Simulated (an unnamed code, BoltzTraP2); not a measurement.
**Strain and the band edges of BiN (invented, h-BN type)**

Wanted: volume and shear deformation potentials of BiN (invented, h-BN type), with elastic constants from the same runs. The cell was relaxed beforehand at this level; its volume lies 1.4 % over that of the starting entry.

Calculated with the unnamed code; DFT PBE+D4, scalar-relativistic, plane waves, PAW.

## 1. The starting structure

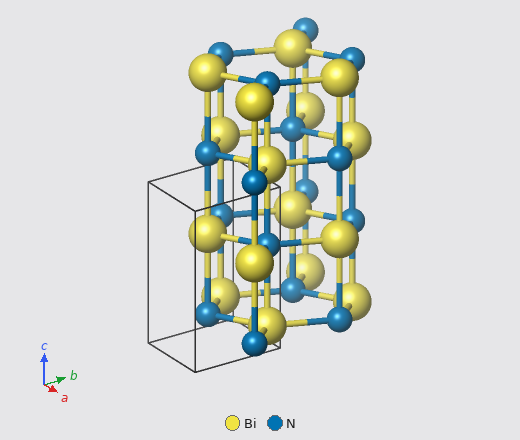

Start, viewed slightly off an axis; bismuth yellow, nitrogen blue. 2×2×2 cells are drawn.

## 2. Tight relaxation

The runs that follow take small differences, which need a base closer to rest than an ordinary relaxation gives.

The input, input.yaml:

```yaml
crystal:
  lattice:
    - [4.1710953423, 0.0, 0.0]
    - [-2.0855476711, 3.6122745281, 0.0]
    - [0.0, 0.0, 5.1772681667]
  atoms:
    - { symbol: Bi, position: [0.3333333333, 0.6666666667, 0.25] }
    - { symbol: Bi, position: [0.6666666667, 0.3333333333, 0.75] }
    - { symbol: "N", position: [0.6666666667, 0.3333333333, 0.25] }
    - { symbol: "N", position: [0.3333333333, 0.6666666667, 0.75] }
kpoints:
  mp_grid: { grid: [12, 12, 8] }
hamiltonian:
  xc: pbe
  dispersion: d4
scf:
  occupations: { method: fermi_dirac, width: 0.025 }
output:
  forces: true
  stress: true
  eigenvalues: true
relax:
  adjacent_minimum: "off"
  f_tol: 0.001
  max_steps: 60
  cell: { stress_tol: 0.01 }
```

Started as:

```console
$ dft run input.yaml --threads 2 --pin off --max-ram 5120MiB --backend cpu --events-out ev --progress --plain --runs-dir out
```

Numbers of over 12 decimals in the logs are rounded to 6 here.

What it wrote:

```text
Engine: dft, aarch64-unknown-linux-gnu
Pseudopotentials: kind: paw
Pseudopotential: Bi, paw, valence charge 15, recommended cutoff 420 eV (normal), Bi.paw
Pseudopotential: N, paw, valence charge 5, recommended cutoff 420 eV (normal), N.paw
Functional definition: PBE
  parameter kappa = 0.804
  parameter beta = 0.066725
  exchange = pbe_x(kappa = kappa, mu = beta*pi^2/3)
[...]
cell:  # Å, volume = 78.0056 Å³
    - [4.171367, -2.8869421606520618e-11, 0.0]
    - [-2.085684, 3.612510, 0.0]
    - [0.0, 0.0, 5.176527]
  atoms:
    - { symbol: Bi, position: [0.333333, 0.666667, 0.250000] }
    - { symbol: Bi, position: [0.666667, 0.333333, 0.750000] }
    - { symbol: N, position: [0.666667, 0.333333, 0.250000] }
    - { symbol: N, position: [0.333333, 0.666667, 0.750000] }
[key lines of the parts left out:]
SCF converged after 7 iterations
Free energy (F): -25559.390833 eV
Fermi energy:    11.404179 eV
P = ⅓ Tr σ = -0.0013 GPa (-0.013 kbar)
```

The job ended after 20 s (2 threads of Arm Neoverse V1, shared host; peak memory 0.45 GiB).

Little changed from the start: no atom moved by 0.005 Å and no cell edge by 0.1 %.

Numbers from this step:

- free energy: -25559.3908 eV
- energy at zero smearing: -25559.3907 eV
- pressure: -0.001323 GPa
- energy per atom: -6389.8477 eV
- volume per atom: 19.50 Å³
- VBM k: 0.3333, 0.3333, -0.5
- CBM k: 0.3333, 0.3333, -0.5
- gap on the ground-state mesh: 0.01077 eV
- direct gap on the ground-state mesh: 0.01077 eV

## 3. Effective masses

Central differences along 13 directions give the curvature at each extremum. Two step lengths are used, which the caption names.

The input, input.yaml:

```yaml
crystal:
  lattice:
    - [4.171367372, 0.0, 0.0]
    - [-2.085683686, 3.6125101127, 0.0]
    - [0.0, 0.0, 5.1765273308]
  atoms:
    - { symbol: Bi, position: [0.3333333333, 0.6666666667, 0.25] }
    - { symbol: Bi, position: [0.6666666667, 0.3333333333, 0.75] }
    - { symbol: "N", position: [0.6666666667, 0.3333333333, 0.25] }
    - { symbol: "N", position: [0.3333333333, 0.6666666667, 0.75] }
kpoints:
  mp_grid: { grid: [12, 12, 8] }
hamiltonian:
  xc: pbe
  dispersion: d4
scf:
  occupations: { method: fermi_dirac, width: 0.025 }
  n_extra_bands: 10
output:
  eigenvalues: true
  eigenstates:
    kpoints:
      - [0.333333333, 0.333333333, -0.5]
      - [0.338644483, 0.330677758, -0.5]
      - [0.333333333, 0.337932924, -0.5]
      - [0.333333333, 0.333333333, -0.493409041]
      - [0.337088883, 0.33470796, -0.5]
      - [0.337088883, 0.328203156, -0.5]
      - [0.337088883, 0.331455558, -0.495339488]
      - [0.337088883, 0.331455558, -0.504660512]
      [... 151 more points cut here ...]
checkpoint:
  read: start.run
  write: ck
  compress: false
  write_wavefunctions: false
  write_every: 100000
```

What it wrote:

```text
Warning: checkpoint.read: basis.xc_grid differs: saved 2, current 1 (points along each axis for each point of the dense box; where the key is left out runs that use forces, runs that use the stress, dielectric runs by a finite field, finite-displacement phonons, runs of phonons.displacement_patterns under a GGA or a meta-GGA, phonons by method: dfpt, dielectric runs by the response, runs on support functions, runs on [...]
[...]
--- Band table (eV; the first three rows and the last of 95) ---
  k-point 0: bands = [... 16 lower, 7.0576, 8.7058, 8.7058, 8.8065, 13.0018, 13.0018, 14.7560, 14.7560, ... 6 higher]
  k-point 1: bands = [... 16 lower, 7.1196, 8.6506, 8.6506, 9.0666, 12.9933, 12.9933, 14.6054, 14.6054, ... 6 higher]
  k-point 2: bands = [... 16 lower, 7.2987, 8.4848, 8.4848, 9.6724, 13.0111, 13.0111, 14.2337, 14.2337, ... 6 higher]
  k-point 94: bands = [... 16 lower, 9.2984, 9.2984, 11.3991, 11.3991, 11.4098, 11.4098, 14.3960, 14.3960, ... 6 higher]
[key lines of the parts left out:]
SCF converged after 2 iterations
Free energy (F): -25559.390837 eV
Fermi energy:    11.404184 eV
```

It took 12 s on 2 threads; peak memory 0.43 GiB; 23 s of CPU time.

This step gave:

- gap: 0.0108 eV
- gap on the ground-state mesh: 0.01076 eV
- direct gap on the ground-state mesh: 0.01076 eV
- least direct gap at the extrema: 0.0108 eV

Principal masses from central differences at 0.008 and 0.03 1/Å; none where several bands meet, where no mass tensor could be fitted or where the gap at the point is too small for a parabola. Band extrema:

```csv
band,point,k1,k2,k3,valleys in the zone,degeneracy,E - E_VBM (eV),direct gap there (eV),m1 (m_e),m2 (m_e),m3 (m_e),DOS mass of one valley (m_e),conductivity mass (m_e),non-parabolicity (1/eV)
conduction,H,0.3333,0.3333,-0.5,2,2,0.0108,0.0108,-,-,-,-,-,-
conduction,Γ-K 0.46,0.1527,0.1527,0,6,1,0.6596,2.347,0.362,0.523,6.99,1.1,0.623,-
valence,H,0.3333,0.3333,-0.5,2,2,0,0.0108,-,-,-,-,-,-
```

The refined gap is 0.011 eV, within a few meV of the value on the ground-state mesh. Spin–orbit coupling is left out, and with these heavy atoms it can move the edges and change the masses.

## 4. Strained cell: uniform, +0.5 %

Uniform scaling of the cell gives the volume potentials and the stiffness against it.

The cell differs from the one that the last finished run ended in (a 4.171 → 4.192 Å, b 4.171 → 4.192 Å, c 5.177 → 5.202 Å).

The input, input.yaml:

```yaml
crystal:
  lattice:
    - [4.1922242089, 0.0, 0.0]
    - [-2.0961121044, 3.6305726633, 0.0]
    - [0.0, 0.0, 5.2024099675]
  atoms:
    - { symbol: Bi, position: [0.3333333333, 0.6666666667, 0.25] }
    - { symbol: Bi, position: [0.6666666667, 0.3333333333, 0.75] }
    - { symbol: "N", position: [0.6666666667, 0.3333333333, 0.25] }
    - { symbol: "N", position: [0.3333333333, 0.6666666667, 0.75] }
kpoints:
  mp_grid: { grid: [9, 9, 6] }
hamiltonian:
  xc: pbe
  dispersion: d4
scf:
  occupations: { method: fermi_dirac, width: 0.025 }
  n_extra_bands: 8
output:
  forces: true
  stress: true
  eigenvalues: true
  eigenstates:
    kpoints:
      - [0.333333333, 0.333333333, 0.5]
      - [-0.305462297, 0.152731148, 0.0]
      - [-0.152731148, -0.152731148, 0.0]
      - [-0.152731148, 0.305462297, 0.0]
      - [0.333333333, 0.333333333, 0.5]
  write_potential: true
  volumetric_format: npy
```

What it wrote:

```text
[...]
Crystal: 4 atoms, lattice volume = 79.182 Å³
Basis set: ecut = 420 eV, 1523 PW (Γ), exchange–correlation on 60×60×72 points (8 copies of the dense FFT grid, shifted against one another)
Bands: 28, of which v1, the nominal top of the filled ones, is band 20 counted from 1 (19 counted from 0)
Symmetry: 24 space group operations
[...]
k-points: 48 of 486
[...]
k-point 0: bands = [... 16 lower, 6.8837, 8.5120, 8.5120, 8.6228, 12.7460, 12.7460, 14.4657, 14.4657, ... 4 higher]
  k-point 1: bands = [... 16 lower, 6.9918, 8.4142, 8.4142, 9.0498, 12.7385, 12.7385, 14.2170, 14.2170, ... 4 higher]
  k-point 2: bands = [... 16 lower, 7.2922, 8.1267, 8.1267, 9.7948, 12.8262, 12.8262, 13.2655, 13.6721, ... 4 higher]
  k-point 47: bands = [... 16 lower, 9.1017, 9.1017, 11.1355, 11.1355, 11.1376, 11.1376, 14.1520, 14.1520, ... 4 higher]
[key lines of the parts left out:]
SCF converged after 7 iterations
Free energy (F): -25559.379927 eV
Fermi energy:    11.136566 eV
P = ⅓ Tr σ = -1.4715 GPa (-14.715 kbar)
```

The job ended after 4.1 s (2 threads; peak memory 0.38 GiB; 7.9 s of CPU time).

From the run's Fermi level; bands 1 to 20 are filled. Levels at the listed points:

```csv
k1,k2,k3,band 18 (eV),band 19 (eV),band 20 (eV),band 21 (eV),band 22 (eV),band 23 (eV)
0.3333,0.3333,0.5,-2.035,-0.001,-0.001,0.0011,0.0011,3.015
-0.3055,0.1527,0,-3.127,-2.909,-1.652,0.6866,2.742,3.259
-0.1527,-0.1527,0,-3.127,-2.909,-1.652,0.6866,2.742,3.259
-0.1527,0.3055,0,-3.127,-2.909,-1.652,0.6866,2.742,3.259
0.3333,0.3333,0.5,-2.035,-0.001,-0.001,0.0011,0.0011,3.015
```

The pressure is -1.47 GPa.

The run ends at a pressure of -1.47 GPa.

## 5. Strained cell: uniform, -0.5 %

The same strain reversed: the difference of the two runs gives the linear term.

The cell differs from the one that the last finished run ended in (a 4.192 → 4.151 Å, b 4.192 → 4.151 Å, c 5.202 → 5.151 Å).

input.yaml, as its differences from that of step 4:

```diff
@@ -2,5 +2,5 @@
   lattice:
-    - [4.1922242089, 0.0, 0.0]
-    - [-2.0961121044, 3.6305726633, 0.0]
-    - [0.0, 0.0, 5.2024099675]
+    - [4.1505105352, 0.0, 0.0]
+    - [-2.0752552676, 3.5944475621, 0.0]
+    - [0.0, 0.0, 5.1506446942]
   atoms:
```

What it wrote:

```text
[...]
Crystal: 4 atoms, lattice volume = 76.841 Å³
Basis set: ecut = 420 eV, 1487 PW (Γ), exchange–correlation on 60×60×72 points (8 copies of the dense FFT grid, shifted against one another)
Bands: 28, of which v1, the nominal top of the filled ones, is band 20 counted from 1 (19 counted from 0)
Symmetry: 24 space group operations
[...]
k-points: 48 of 486
[...]
k-point 0: bands = [... 16 lower, 7.2339, 8.9023, 8.9023, 8.9930, 13.2625, 13.2625, 15.0511, 15.0511, ... 4 higher]
  k-point 1: bands = [... 16 lower, 7.3454, 8.8036, 8.8036, 9.4502, 13.2507, 13.2507, 14.7852, 14.7852, ... 4 higher]
  k-point 2: bands = [... 16 lower, 7.6549, 8.5116, 8.5116, 10.2451, 13.3340, 13.3340, 13.8640, 14.2096, ... 4 higher]
  k-point 47: bands = [... 16 lower, 9.4984, 9.4984, 11.6672, 11.6672, 11.6878, 11.6878, 14.6430, 14.6430, ... 4 higher]
[key lines of the parts left out:]
SCF converged after 7 iterations
Free energy (F): -25559.379400 eV
Fermi energy:    11.677419 eV
P = ⅓ Tr σ = 1.6313 GPa (16.313 kbar)
```

It took 4.1 s on 2 threads; peak memory 0.38 GiB; 7.9 s of CPU time.

From the run's Fermi level; bands 1 to 20 are filled. Levels at the listed points:

```csv
k1,k2,k3,band 18 (eV),band 19 (eV),band 20 (eV),band 21 (eV),band 22 (eV),band 23 (eV)
0.3333,0.3333,0.5,-2.179,-0.0102,-0.0102,0.0103,0.0103,2.966
-0.3055,0.1527,0,-3.31,-3.017,-1.734,0.6203,2.773,3.289
-0.1527,-0.1527,0,-3.31,-3.017,-1.734,0.6203,2.773,3.289
-0.1527,0.3055,0,-3.31,-3.017,-1.734,0.6203,2.773,3.289
0.3333,0.3333,0.5,-2.179,-0.0102,-0.0102,0.0103,0.0103,2.966
```

The pressure is 1.63 GPa.

The run ends at a pressure of 1.63 GPa.

## 6. Strained cell: along x, +0.5 %

A stretch along x gives the potentials and stresses for that axis.

The cell differs from the one that the last finished run ended in (a 4.151 → 4.192 Å, b 4.151 → 4.177 Å, c 5.151 → 5.177 Å).

input.yaml, as its differences from that of step 5:

```diff
@@ -2,5 +2,5 @@
   lattice:
-    - [4.1505105352, 0.0, 0.0]
-    - [-2.0752552676, 3.5944475621, 0.0]
-    - [0.0, 0.0, 5.1506446942]
+    - [4.1922242089, 0.0, 0.0]
+    - [-2.0961121044, 3.6125101127, 0.0]
+    - [0.0, 0.0, 5.1765273308]
   atoms:
@@ -31 +31,5 @@
   volumetric_format: npy
+relax:
+  adjacent_minimum: "off"
+  f_tol: 0.002
+  max_steps: 30
```

What it wrote:

```text
[...]
--- Relaxed structure (5 steps of the walk, 4 accepted, 0 SCFs on fresh bases) ---
  F+E_penalty+E_count = -25559.38453191 eV   max|allowed force component| = 1.098e-3 eV/Å
  atoms:
    - { symbol: Bi, position: [0.332857, 0.665713, 0.25] }
    - { symbol: Bi, position: [0.667143, 0.334287, 0.75] }
    - { symbol: N, position: [0.666285, 0.332570, 0.25] }
    - { symbol: N, position: [0.333715, 0.667430, 0.75] }
[key lines of the parts left out:]
SCF converged after 4 iterations
Free energy (F): -25559.384532 eV
Fermi energy:    11.319034 eV
P = ⅓ Tr σ = -0.4904 GPa (-4.904 kbar)
```

Wall time 30 s (2 threads); peak memory 0.46 GiB; 60 s of CPU time.

Hardly anything moved in the relaxation; the energy changed by under 0.2 meV an atom.

From the run's Fermi level; bands 1 to 20 are filled. Levels at the listed points:

```csv
k1,k2,k3,band 18 (eV),band 19 (eV),band 20 (eV),band 21 (eV),band 22 (eV),band 23 (eV)
0.3333,0.3333,0.5,-2.082,-0.0174,-0.0174,0.0175,0.0175,2.99
-0.3055,0.1527,0,-3.204,-2.948,-1.676,0.6745,2.739,3.234
-0.1527,-0.1527,0,-3.207,-2.958,-1.684,0.641,2.752,3.258
-0.1527,0.3055,0,-3.207,-2.958,-1.684,0.641,2.752,3.258
0.3333,0.3333,0.5,-2.082,-0.0174,-0.0174,0.0175,0.0175,2.99
```

## 7. Strained cell: along x, -0.5 %

The opposite sign, so that central differences cancel the even orders.

The cell differs from the one that the last finished run ended in (a 4.192 → 4.151 Å, b 4.177 → 4.166 Å, γ 120.1 → 119.9°).

input.yaml, as its differences from that of step 6:

```diff
@@ -2,4 +2,4 @@
   lattice:
-    - [4.1922242089, 0.0, 0.0]
-    - [-2.0961121044, 3.6125101127, 0.0]
+    - [4.1505105352, 0.0, 0.0]
+    - [-2.0752552676, 3.6125101127, 0.0]
     - [0.0, 0.0, 5.1765273308]
```

What it wrote:

```text
[...]
Crystal: 4 atoms, lattice volume = 77.616 Å³
Basis set: ecut = 420 eV, 1487 PW (Γ), exchange–correlation on 60×60×72 points (8 copies of the dense FFT grid, shifted against one another)
Bands: 28, of which v1, the nominal top of the filled ones, is band 20 counted from 1 (19 counted from 0)
Symmetry: 8 space group operations
[...]
--- Relaxed structure (4 steps of the walk, 3 accepted, 0 SCFs on fresh bases) ---
  F+E_penalty+E_count = -25559.38470036 eV   max|allowed force component| = 2.933e-4 eV/Å
  atoms:
    - { symbol: Bi, position: [0.333810, 0.667621, 0.250000] }
    - { symbol: Bi, position: [0.666190, 0.332379, 0.750000] }
    - { symbol: N, position: [0.666972, 0.333944, 0.250000] }
    - { symbol: N, position: [0.333028, 0.666056, 0.750000] }
[key lines of the parts left out:]
SCF converged after 5 iterations
Free energy (F): -25559.384700 eV
Fermi energy:    11.490062 eV
P = ⅓ Tr σ = 0.5554 GPa (5.554 kbar)
```

The job ended after 26 s (2 threads; peak memory 0.46 GiB; 52 s of CPU time).

Hardly anything moved in the relaxation; the energy changed by under 0.2 meV an atom.

From the run's Fermi level; bands 1 to 20 are filled. Levels at the listed points:

```csv
k1,k2,k3,band 18 (eV),band 19 (eV),band 20 (eV),band 21 (eV),band 22 (eV),band 23 (eV)
0.3333,0.3333,0.5,-2.13,-0.0195,-0.0195,0.0196,0.0196,2.991
-0.3055,0.1527,0,-3.23,-2.978,-1.71,0.6331,2.773,3.318
-0.1527,-0.1527,0,-3.227,-2.965,-1.701,0.669,2.765,3.291
-0.1527,0.3055,0,-3.227,-2.965,-1.701,0.669,2.765,3.291
0.3333,0.3333,0.5,-2.13,-0.0195,-0.0195,0.0196,0.0196,2.991
```

## 8. Strained cell: along z, +0.5 %

A stretch along z gives the potentials and stresses for that axis.

The cell differs from the one that the last finished run ended in (a 4.151 → 4.171 Å, c 5.177 → 5.202 Å; other edges change by under 0.2 %).

input.yaml, as its differences from that of step 7:

```diff
@@ -2,5 +2,5 @@
   lattice:
-    - [4.1505105352, 0.0, 0.0]
-    - [-2.0752552676, 3.6125101127, 0.0]
-    - [0.0, 0.0, 5.1765273308]
+    - [4.171367372, 0.0, 0.0]
+    - [-2.085683686, 3.6125101127, 0.0]
+    - [0.0, 0.0, 5.2024099675]
   atoms:
@@ -31,5 +31 @@
   volumetric_format: npy
-relax:
-  adjacent_minimum: "off"
-  f_tol: 0.002
-  max_steps: 30
```

What it wrote:

```text
[...]
Crystal: 4 atoms, lattice volume = 78.396 Å³
Basis set: ecut = 420 eV, 1511 PW (Γ), exchange–correlation on 60×60×72 points (8 copies of the dense FFT grid, shifted against one another)
Bands: 28, of which v1, the nominal top of the filled ones, is band 20 counted from 1 (19 counted from 0)
Symmetry: 24 space group operations
[...]
k-points: 48 of 486
[...]
k-point 0: bands = [... 16 lower, 7.0120, 8.6278, 8.6278, 8.7743, 12.9401, 12.9401, 14.6624, 14.6624, ... 4 higher]
  k-point 1: bands = [... 16 lower, 7.1194, 8.5307, 8.5307, 9.1984, 12.9329, 12.9329, 14.4120, 14.4120, ... 4 higher]
  k-point 2: bands = [... 16 lower, 7.4176, 8.2456, 8.2456, 9.9266, 13.0205, 13.0205, 13.4203, 13.8653, ... 4 higher]
  k-point 47: bands = [... 16 lower, 9.2227, 9.2227, 11.2948, 11.2948, 11.3163, 11.3163, 14.3220, 14.3220, ... 4 higher]
[key lines of the parts left out:]
SCF converged after 7 iterations
Free energy (F): -25559.384471 eV
Fermi energy:    11.305500 eV
P = ⅓ Tr σ = -0.4674 GPa (-4.674 kbar)
```

Run time: 4.2 s. Hardware: 2 threads; peak memory 0.38 GiB; 8.2 s of CPU time.

[end of part 1 of 2]

[Launcher and loader lines and one remark on files are left out of these logs.]

[Logs are printed without paths, hosts, clocks, repeated set-up lines and the standing remarks that a program may print on its own settings, such as how far it seeks lower states.]

[Hosts, paths, dates, database ids (printed as entryN), source tags and the programs' standing remarks are cut or masked in the printed files.]
